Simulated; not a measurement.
# VMo3Se8: from a guess to a relaxed structure, part 2 of 4

Aim: relax a trial structure of VMo3Se8 and see where it ends.

DFT PBE, scalar-relativistic, plane waves, PAW. The steps go on from the part before.

## Step 3: Relaxation on the finer mesh

File input.yaml:

```yaml
crystal:
  lattice:
    - [3.3248091, 0.0, 0.0]
    - [-1.6624046, 2.8793692, 0.0]
    - [0.0, 0.0, 30.7826212]
  atoms:
    - { symbol: V, position: [0.0, 0.0, 0.0], spin: 1.0 }
    - { symbol: Mo, position: [0.0, 0.0, 0.753841] }
    - { symbol: Mo, position: [0.0, 0.0, 0.246159] }
    - { symbol: Mo, position: [0.0, 0.0, 0.5] }
    - { symbol: Se, position: [0.3333333, 0.6666667, 0.807999] }
    - { symbol: Se, position: [0.3333333, 0.6666667, 0.300321] }
    - { symbol: Se, position: [0.6666667, 0.3333333, 0.947949] }
    - { symbol: Se, position: [0.6666667, 0.3333333, 0.44584] }
    - { symbol: Se, position: [0.6666667, 0.3333333, 0.052051] }
    - { symbol: Se, position: [0.6666667, 0.3333333, 0.55416] }
    - { symbol: Se, position: [0.3333333, 0.6666667, 0.699679] }
    - { symbol: Se, position: [0.3333333, 0.6666667, 0.192001] }
basis:
  ecutwfc: 420
kpoints:
  mp_grid: { grid: [12, 12, 2] }
hamiltonian:
  xc: pbe
scf:
  occupations: { method: gaussian, width: 0.01 }
output:
  forces: true
  stress: true
  eigenvalues: true
  populations: true
  write_density: true
  write_potential: true
  elf: true
  volumetric_format: npy
magnetization:
  spin_polarized: true
relax:
  adjacent_minimum: "off"
  f_tol: 0.01
  max_steps: 80
  cell: { stress_tol: 0.05 }
```

Run with:

```sh
$ dft run input.yaml --threads 4 --pin off --max-ram 8192MiB --backend cpu --events-out ev --progress --plain --runs-dir out
```

The log of the run:

```text
Warning: RAYON_NUM_THREADS=4 ignored (pool sized by the plan → 4); use --threads N
Engine: dft, aarch64-unknown-linux-gnu
Pseudopotentials: kind: paw
Pseudopotential: V, paw, valence charge 13, recommended cutoff 420 eV (normal), V.paw
Pseudopotential: Mo, paw, valence charge 14, recommended cutoff 420 eV (normal), Mo.paw
Pseudopotential: Se, paw, valence charge 16, recommended cutoff 420 eV (normal), Se.paw
Functional definition: PBE
  parameter kappa = 0.804
  parameter beta = 0.06672455060314922
  exchange = pbe_x(kappa = kappa, mu = beta*pi^2/3)
  correlation = pbe_c(beta = beta)
Crystal: 12 atoms, lattice volume = 294.693 Å³
Basis set: ecut = 420 eV, 5827 PW (Γ), exchange–correlation on 48×48×432 points (8 copies of the dense FFT grid, shifted against one another)
Bands: 111, of which v1, the nominal top of the filled ones, is band 92 counted from 1 (91 counted from 0)
Symmetry: 12 space group operations
Space group: P-6m2 (ITA 187), of the structure as read, at distance tolerance 6.7e-5 Å
Magnetic group: BNS 187.209 (UNI 1439), of the structure as read, at distance tolerance 6.7e-5 Å
k-points: 38 of 288 (time reversal used)
Non-local potential: V, projectors of the file, l = 0: 3, l = 1: 2, l = 2: 3, l = 3: 1
Non-local potential: Mo, projectors of the file, l = 0: 3, l = 1: 2, l = 2: 2, l = 3: 1
Non-local potential: Se, projectors of the file, l = 0: 2, l = 1: 2, l = 2: 3, l = 3: 1
PAW form: soft (Blöchl's): semilocal exchange-correlation on the pseudo side does not see the compensation charge
PAW one-centre angular grid: V, 590 points (default); XC on 64 Gauss nodes
PAW one-centre angular grid: Mo, 590 points (default); XC on 64 Gauss nodes
PAW one-centre angular grid: Se, 590 points (default); XC on 64 Gauss nodes
Starting moments: Σ|m| = 1 μB on 1 of 12 sites
Initial wavefunctions: pseudopotential atomic-orbital guess
Functional: x = pbe(κ = 0.804, μ = 0.2195149727645171), c = pbe(β = 0.06672455060314922)
SCF iter   1: F=—  HF=-61545.522793 eV  |F-HF|=—  |Δ(HF+E_count)|=         —  Δρ=4.11e-2 (↑3.85e-2 ↓4.11e-2)  dr2=1.04e2  dr2_m=3.48e-2  M=0.452 μB ∫|m|=1.010 μB  β_m=0.30  ethr=3.10e-3  ⟨swp⟩=6.4  Hψ=29059  notcnv=0  defer=233
Mixer restart at iter 1: flushing history
preconditioner: auto → none  [metal: Δε(μ)=0.003 eV  Ē_g=8.505 eV  σ=0.010 eV  W_gap=0.16  n_scr=102 (ndim 8)  ℏωp=18.2 eV  f_vac=0.201  D(μ)=14.78/eV (n_scr^D=154)  sad-step TF]
SCF iter   2: F=—  HF=-61543.494013 eV  |F-HF|=—  |Δ(HF+E_count)|=    2.03e0  Δρ=2.36e-2 (↑1.88e-2 ↓2.36e-2)  dr2=4.14e1  dr2_m=9.30e-2  M=0.213 μB ∫|m|=0.878 μB  β_m=0.44  ethr=3.10e-3  ⟨swp⟩=2.9  Hψ=13980  notcnv=0  defer=1000
preconditioner: auto → Resta (q_TF=auto, 2.520 Å⁻¹)  ε∞=5.9  [insulator: Δε(μ)=0.019 eV  Ē_g=8.217 eV  σ=0.010 eV  W_gap=0.71  n_scr=102 (ndim 8)  ℏωp=18.2 eV  f_vac=0.203  D(μ)=4.18/eV (n_scr^D=14)  ε∞_Penn≈5.9]
spin=Collinear: Resta preconditioning applied to the charge; magnetization (m = ρ↑ − ρ↓) channel mixes plain (no charge-response kernel on spin).
SCF iter   3: F=—  HF=-61541.639551 eV  |F-HF|=—  |Δ(HF+E_count)|=    1.85e0  Δρ=1.04e-2 (↑9.48e-3 ↓1.04e-2)  dr2=1.39e1  dr2_m=1.27e-2  M=0.647 μB ∫|m|=0.801 μB  β_m=0.44  ethr=3.10e-3  ⟨swp⟩=2.9  Hψ=12013  notcnv=0  defer=1028
SCF iter   4: F=—  HF=-61541.494853 eV  |F-HF|=—  |Δ(HF+E_count)|=   1.45e-1  Δρ=6.85e-3 (↑6.85e-3 ↓6.76e-3)  dr2=5.00e0  dr2_m=6.68e-3  M=0.659 μB ∫|m|=0.809 μB  β_m=0.40  ethr=3.10e-3  ⟨swp⟩=2.5  Hψ=10320  notcnv=0  defer=975
SCF iter   5: F=—  HF=-61541.381456 eV  |F-HF|=—  |Δ(HF+E_count)|=   1.13e-1  Δρ=4.35e-3 (↑3.47e-3 ↓4.35e-3)  dr2=2.94e-1  dr2_m=6.85e-3  M=0.792 μB ∫|m|=0.897 μB  β_m=0.52  ethr=2.73e-3  ⟨swp⟩=2.1  Hψ=10214  notcnv=0  defer=942
SCF iter   6: F=—  HF=-61541.417684 eV  |F-HF|=—  |Δ(HF+E_count)|=         —  Δρ=5.11e-3 (↑4.32e-3 ↓5.11e-3)  dr2=1.70e-1  dr2_m=4.71e-2  M=1.000 μB ∫|m|=1.208 μB  β_m=0.52  ethr=1.61e-4  ⟨swp⟩=2.1  Hψ=10629  notcnv=0  defer=956
SCF iter   7: F=—  HF=-61541.410516 eV  |F-HF|=—  |Δ(HF+E_count)|=   7.17e-3  Δρ=2.67e-3 (↑2.26e-3 ↓2.67e-3)  dr2=8.31e-2  dr2_m=1.00e-2  M=1.000 μB ∫|m|=1.241 μB  β_m=0.62  ethr=9.27e-5  ⟨swp⟩=2.6  Hψ=10151  notcnv=0  defer=929
SCF iter   8: F=—  HF=-61541.405030 eV  |F-HF|=—  |Δ(HF+E_count)|=   5.49e-3  Δρ=7.80e-4 (↑7.80e-4 ↓6.77e-4)  dr2=6.36e-2  dr2_m=1.80e-4  M=0.972 μB ∫|m|=1.250 μB  β_m=0.81  ethr=4.54e-5  ⟨swp⟩=2.5  Hψ=11050  notcnv=0  defer=935
SCF iter   9: F=—  HF=-61541.405298 eV  |F-HF|=—  |Δ(HF+E_count)|=   2.68e-4  Δρ=7.24e-4 (↑3.52e-4 ↓7.24e-4)  dr2=3.67e-3  dr2_m=3.39e-4  M=1.000 μB ∫|m|=1.287 μB  β_m=0.70  ethr=3.47e-5  ⟨swp⟩=2.4  Hψ=10160  notcnv=0  defer=916
[... 9 lines left out ...]
SCF iter  19: F=—  HF=-61541.405568 eV  |F-HF|=—  |Δ(HF+E_count)|=   4.82e-8  Δρ=2.62e-6 (↑2.62e-6 ↓2.03e-6)  dr2=1.59e-7  dr2_m=8.46e-10  M=1.000 μB ∫|m|=1.306 μB  β_m=0.74  ethr=3.12e-10  ⟨swp⟩=2.0  Hψ=15392  notcnv=0  defer=916
SCF iter  20: F=-61541.405567 eV  HF=-61541.405567 eV  |F-HF|=1.85e-8  |Δ(HF+E_count)|=   1.51e-8  Δρ=8.87e-7 (↑8.87e-7 ↓8.29e-7)  dr2=3.61e-8  dr2_m=5.11e-11  M=1.000 μB ∫|m|=1.306 μB  ethr=5.46e-11  ⟨swp⟩=14.3  Hψ=60530  notcnv=0
SCF 1 converged in 20 iterations: F = -61541.405567 eV  dr2 = 3.61e-8
relax step   1: F+E_penalty+E_count = -61541.40556747 eV  Δ(F+E_penalty+E_count) = +0.000e0 eV  max|allowed force component| = 1.545e-3 eV/Å  Δτ_max = 0.0000 Å  P = +0.007 GPa  Ω = 294.693 Å³  (20 SCF iters, dr2 threshold 1.00e-7 eV, accepted)
Initial density: handed on by an earlier stage of this run
Starting moments: Σ|m| = 1 μB on 1 of 12 sites; this step starts from the density that it was given
Initial wavefunctions: pseudopotential atomic-orbital guess (no wavefunctions were taken with the density)
iter 1 solved again at ethr=2.37e-8 eV; its pass at ethr=3.10e-3 eV (dr2=4.34e-5 eV) is discarded
SCF iter   1: F=—  HF=-61541.405592 eV  |F-HF|=—  |Δ(HF+E_count)|=         —  Δρ=7.20e-7 (↑7.09e-7 ↓7.20e-7)  dr2=3.22e-8  dr2_m=3.76e-11  M=1.000 μB ∫|m|=1.306 μB  β_m=0.65  ethr=2.37e-8  ⟨swp⟩=5.1  Hψ=60215  notcnv=0
preconditioner: auto → Resta (q_TF=auto, 2.520 Å⁻¹)  ε∞=6.2  [insulator: Δε(μ)=0.041 eV  Ē_g=7.995 eV  σ=0.010 eV  W_gap=1.00  n_scr=102 (ndim 8)  ℏωp=18.2 eV  f_vac=0.221  D(μ)=0.09/eV (n_scr^D=2)  ε∞_Penn≈6.2]
spin=Collinear: Resta preconditioning applied to the charge; magnetization (m = ρ↑ − ρ↓) channel mixes plain (no charge-response kernel on spin).
SCF iter   2: F=—  HF=-61541.405567 eV  |F-HF|=—  |Δ(HF+E_count)|=   2.49e-5  Δρ=5.34e-7 (↑5.28e-7 ↓5.34e-7)  dr2=1.88e-8  dr2_m=8.74e-12  M=1.000 μB ∫|m|=1.306 μB  β_m=0.60  ethr=1.76e-11  ⟨swp⟩=2.7  Hψ=16298  notcnv=0
SCF iter   3: F=—  HF=-61541.405567 eV  |F-HF|=—  |Δ(HF+E_count)|=  2.91e-10  Δρ=3.93e-7 (↑3.85e-7 ↓3.93e-7)  dr2=1.01e-8  dr2_m=3.13e-12  M=1.000 μB ∫|m|=1.306 μB  β_m=0.78  ethr=1.03e-11  ⟨swp⟩=2.0  Hψ=9211  notcnv=0
SCF iter   4: F=—  HF=-61541.405567 eV  |F-HF|=—  |Δ(HF+E_count)|=  2.18e-10  Δρ=2.70e-7 (↑2.63e-7 ↓2.70e-7)  dr2=2.65e-9  dr2_m=2.15e-12  M=1.000 μB ∫|m|=1.306 μB  β_m=0.66  ethr=5.49e-12  ⟨swp⟩=2.1  Hψ=10689  notcnv=0
SCF iter   5: F=—  HF=-61541.405567 eV  |F-HF|=—  |Δ(HF+E_count)|=  3.64e-10  Δρ=9.58e-8 (↑8.75e-8 ↓9.58e-8)  dr2=1.84e-10  dr2_m=1.56e-12  M=1.000 μB ∫|m|=1.306 μB  β_m=0.76  ethr=1.45e-12  ⟨swp⟩=2.0  Hψ=9540  notcnv=0
SCF iter   6: F=—  HF=-61541.405567 eV  |F-HF|=—  |Δ(HF+E_count)|=  7.28e-11  Δρ=4.05e-8 (↑3.21e-8 ↓4.05e-8)  dr2=3.25e-11  dr2_m=4.71e-13  M=1.000 μB ∫|m|=1.306 μB  β_m=0.80  ethr=1.00e-12  ⟨swp⟩=1.2  Hψ=8488  notcnv=0
SCF iter   7: F=-61541.405567 eV  HF=-61541.405567 eV  |F-HF|=6.55e-11  |Δ(HF+E_count)|=  1.46e-11  Δρ=3.46e-8 (↑3.46e-8 ↓3.40e-8)  dr2=3.27e-11  dr2_m=4.82e-15  M=1.000 μB ∫|m|=1.306 μB  ethr=1.00e-12  ⟨swp⟩=4.4  Hψ=36175  notcnv=0
SCF 2 converged in 7 iterations: F = -61541.405567 eV  dr2 = 3.27e-11
relax step   2: F+E_penalty+E_count = -61541.40556749 eV  Δ(F+E_penalty+E_count) = -1.904e-8 eV  max|allowed force component| = 1.523e-3 eV/Å  Δτ_max = 0.0000 Å  P = +0.007 GPa  Ω = 294.693 Å³  stress off target by 1.38e-2 GPa  SCF on the basis re-selected at this cell (its energy is not comparable with the rows above)  (7 SCF iters)
basis re-selected at this cell: Δ(F+E_penalty+E_count) = -1.904e-8 eV, ΔP = +0.000 GPa vs the last step (what re-selecting the basis moved, of the pressure what is left beyond the Pulay correction that the steps carried, after the strain that the cell walked since its last selection, with what the two solves' SCF thresholds leave and, on support functions, any second-order correction that the steps lacked; it is no measure of the basis error at this ecutwfc). This SCF's stress stands 1.38e-2 GPa from its target on what of the cell is left free (relax.cell.stress_tol is 5.00e-2 GPa) and its largest allowed force component is 1.52e-3 eV/Å (relax.f_tol is 1.00e-2 eV/Å): within both
SCF converged after 7 iterations
Magnetization: 0.9999 μB (92.0000 up, 91.0000 down)
Absolute magnetization: 1.2998 μB (∫|ρ↑−ρ↓|, with the PAW one-centre terms)
Spin contamination: 0.0319 ħ² per cell (⟨S²⟩ above its minimum at these occupations)
Per-site moments (μB) at R_I (Å): [(0.9168995014749743, 1.0314184746291373), (0.00028359524456004646, 1.048763844164887), (0.00028359524456011433, 1.048763844164887), (9.846609658809002e-8, 1.0487804966318155), (0.0003476320617856356, 1.048763844164887), (-1.625324440712294e-5, 1.048797149449275), (-0.05237096442757345, 1.0314184746291397), (1.569672105340381e-7, 1.0487804966318157), (-0.05237096442757381, 1.0314184746291373), (1.5696721048803487e-7, 1.0487804966318155), (-1.6253244407395644e-5, 1.048797149449274), (0.0003476320617857581, 1.048763844164887)]
Free energy (F): -61541.405567 eV
Harris-Foulkes:  -61541.405567 eV  (|F-HF|=6.55e-11)
Internal energy: -61541.405563 eV  (E = F + TS)
E sigma→0 (E₀):  -61541.405565 eV
Entropy (-TS):   -0.000004 eV (-0.000 meV/atom)
Fermi energy:    8.630892 eV
--- Per-component energies (eV) ---
  E_band       = -3911.854831
  E_kinetic    = 2606.977471
  E_local      = -32485.959415  (includes V_loc(G=0)·N_el)
  E_nonlocal   = -4380.486842
  E_hartree    = 15433.217727
  E_xc         = -1515.511778
  E_vxc        = -1639.029526  (∫ρ·V_xc dr)
  E_paw        = -26008.003093  (= ΣΔE_a)
  E_vpaw       = 1120.211980  (= ΣTr[D̂ρ^β])
  E_aug_tail   = -0.004289  (compensation charges beyond the density's cutoff)
  E_ewald      = -15191.635344
  E_smearing   = -0.000004  (= −TS)
  E_closure    = -0.000000  (closes the sum)
  Σ components = -61541.405567   (vs F -61541.405567, Δ=0.00e0)
--- Forces (eV/Å), atoms counted from 1 ---
  atom   1  V     -0.00000000    -0.00000000     0.00000000
  atom   2  Mo    -0.00000000     0.00000000     0.00059229
  atom   3  Mo    -0.00000000     0.00000000    -0.00059229
  atom   4  Mo     0.00000000    -0.00000000     0.00000000
  atom   5  Se     0.00000000    -0.00000000     0.00127114
  atom   6  Se     0.00000000    -0.00000000     0.00152316
  atom   7  Se    -0.00000000     0.00000000    -0.00141989
  atom   8  Se    -0.00000000     0.00000000    -0.00152246
  atom   9  Se    -0.00000000     0.00000000     0.00141989
  atom  10  Se    -0.00000000     0.00000000     0.00152246
  atom  11  Se     0.00000000    -0.00000000    -0.00152316
  atom  12  Se     0.00000000    -0.00000000    -0.00127114
  max |Σ_I F_I| component: 4.86e-17 eV/Å
--- Stress (GPa, compression-positive) ---
        0.003340       0.000000       0.000000
        0.000000       0.003340       0.000000
        0.000000       0.000000       0.013794
  P = ⅓ Tr σ = 0.0068 GPa (0.068 kbar)
--- Band table (eV; the first three rows and the last of 76) ---
  k-point 0 ↑: bands = ["-56.2160", "-52.2325", "-52.2323", "-52.2323", "-38.7580", "-38.7580", "-38.7580", "-38.7580", "-38.7578", "-38.7578", "-38.7575", "-38.7575", "-38.7573", "-38.7573", "-38.7573", "-38.7573", "-38.7173", "-38.7173", "-38.7173", "-38.7173", "-38.7170", "-38.7170", "-38.7161", "-38.7161", "-38.7160", "-38.7160", "-38.7160", "-38.7160", "-38.7137", "-38.7137", "-38.7133", "-38.7133", "-38.7014", "-38.7014", "-38.7012", "-38.6991", "-38.6991", "-38.6991", "-38.6753", "-38.6753", "-38.6740", "-38.6740", "-38.6614", "-38.6581", "-30.0674", "-30.0674", "-29.9757", "-26.3689", "-26.3688", "-26.3688", "-26.2104", "-26.2104", "-26.2101", "-26.2101", "-26.2101", "-26.2101", "-5.5611", "-5.5405", "-5.5361", "-5.5277", "-4.5575", "-4.5387", "-4.5384", "-4.5201", "3.1743", "3.2507", "3.2909", "3.4519", "6.4747", "6.4747", "6.4752", "6.4752", "6.4754", "6.4754", "6.5093", "6.7918", "6.7965", "6.7965", "6.8553", "7.2559", "7.4472", "7.4472", "7.4475", "7.4475", "7.4477", "7.4477", "7.7513", "7.7513", "8.2090", "8.4222", "8.4352", "8.5599", "11.1733", "11.1733", "11.2355", "11.2355", "11.4211", "11.4211", "11.4252", "11.4252", "11.4290", "11.4290", "11.6588", "11.6588", "11.6618", "11.6618", "11.6645", "11.6645", "13.5219", "13.9200", "13.9502"]
[... 3 lines left out ...]
--- Relaxed structure (1 steps of the walk, 1 accepted, 1 SCFs on fresh bases) ---
  F+E_penalty+E_count = -61541.40556749 eV   max|allowed force component| = 1.523e-3 eV/Å   (the final SCF, on the basis selected at the relaxed cell)
  cell:  # Å, volume = 294.6929 Å³
    - [3.3248091327163176, 2.886751349063982e-8, 0.0]
    - [-1.6624045913581589, 2.8793691572330817, 0.0]
    - [0.0, 0.0, 30.7826212]
  atoms:
    - { symbol: V, position: [0.0, 0.0, 0.0] }
    - { symbol: Mo, position: [0.0, 0.0, 0.7538409999999997] }
    - { symbol: Mo, position: [0.0, 0.0, 0.2461589999999999] }
    - { symbol: Mo, position: [0.0, 0.0, 0.49999999999999983] }
    - { symbol: Se, position: [0.33333333333333326, 0.6666666666666664, 0.8079989999999997] }
    - { symbol: Se, position: [0.33333333333333326, 0.6666666666666664, 0.3003209999999999] }
    - { symbol: Se, position: [0.6666666666666665, 0.33333333333333326, 0.9479489999999997] }
    - { symbol: Se, position: [0.6666666666666665, 0.33333333333333326, 0.44583999999999985] }
    - { symbol: Se, position: [0.6666666666666665, 0.33333333333333326, 0.05205099999999998] }
    - { symbol: Se, position: [0.6666666666666665, 0.33333333333333326, 0.5541599999999998] }
    - { symbol: Se, position: [0.33333333333333326, 0.6666666666666664, 0.6996789999999998] }
    - { symbol: Se, position: [0.33333333333333326, 0.6666666666666664, 0.19200099999999992] }
--- Löwdin populations: 12 sites ---
  site symbol       q [e]    m [muB]
     0      V     12.3607     1.1664
     1     Mo     13.7414     0.0004
     2     Mo     13.7414     0.0004
     3     Mo     13.7413     0.0000
     4     Se     16.0439     0.0003
     5     Se     16.0446    -0.0000
     6     Se     16.2230    -0.0972
     7     Se     16.0446     0.0000
     8     Se     16.2230    -0.0972
     9     Se     16.0446     0.0000
    10     Se     16.0446    -0.0000
    11     Se     16.0439     0.0003
  spilling = 0.003841 (of n_electrons = 183.000000)
```

Run time: 4.2 min. Hardware: 4 threads of Arm Neoverse V2, shared host; peak memory 2.1 GiB.

Relaxation path:

| step | E - E(step 1) (eV/cell) | largest force component (eV/Å) | pressure (GPa) | volume (Å³) |
| --- | --- | --- | --- | --- |
| 1 | 0.0000 | 0.0015 | 0.01 | 294.69 |
| 2 | 0.0000 | 0.0015 | 0.01 | 294.69 |

Step 1 is the start. Step 2 repeats the geometry before it on a plane-wave basis chosen anew for that cell, so its energy need not be comparable with the rows above.

|  | before | after | change |
| --- | --- | --- | --- |
| a (Å) | 3.325 | 3.325 | 0.0 % |
| b (Å) | 3.325 | 3.325 | 0.0 % |
| c (Å) | 30.783 | 30.783 | 0.0 % |
| volume (Å³/atom) | 24.56 | 24.56 | 0.0 % |
| shortest distance (Å) | 2.500 | 2.500 | 0.0 % |
| space group (0.01 Å) | P-6m2 | P-6m2 | same |

The run keeps the 12 symmetry operations of the start, so it could not have lowered the symmetry.

Site by site:

| atom | moment in the atom's sphere (μB) | Löwdin electrons |
| --- | --- | --- |
| V1 | 0.92 | 12.36 |
| Mo2 | 0.00 | 13.74 |
| Mo3 | 0.00 | 13.74 |
| Mo4 | 0.00 | 13.74 |
| Se5 | 0.00 | 16.04 |
| Se6 | 0.00 | 16.04 |
| Se7 | -0.05 | 16.22 |
| Se8 | 0.00 | 16.04 |
| Se9 | -0.05 | 16.22 |
| Se10 | 0.00 | 16.04 |
| Se11 | 0.00 | 16.04 |
| Se12 | 0.00 | 16.04 |

The Löwdin counts miss 0.70 of the 183 electrons, which the atomic orbitals do not span, so they are no charges.

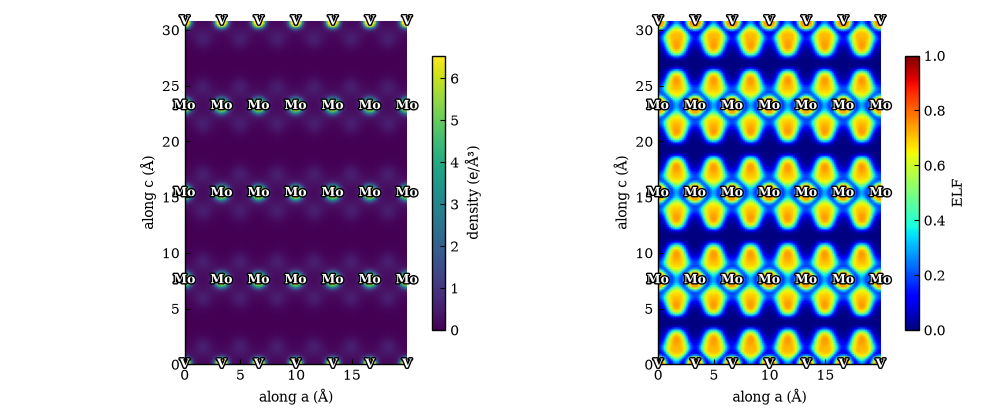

Density (left) and ELF (right) in a lattice plane of the grid's cell (edges 3.32 and 30.78 Å, at 0.000 of the third edge), which holds V and Mo. Only atoms in the plane are labelled; the density scale stops at 6.54 e/Å³. Both are smooth fields of the valence electrons: close to the nuclei they are not physical.

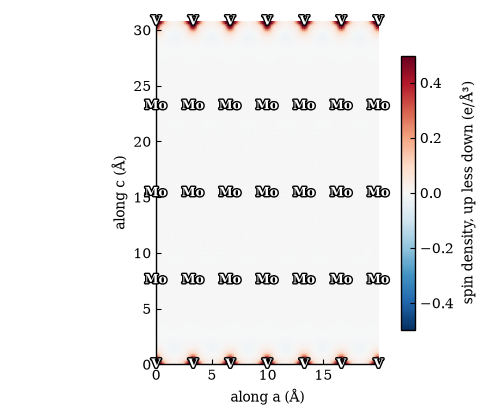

Spin density in a lattice plane of the grid's cell (edges 3.32 and 30.78 Å, at 0.000 of the third edge), which holds V and Mo.

Outside the cores ELF peaks at 0.90 beside Se, off the lines to its neighbours, 0.9 Å from Se; 0.80 on the Se–V line, 0.8 Å from Se; 0.79 on the Se–Mo line, 0.9 Å from Se.

(Part 2 of 4 ends here.)
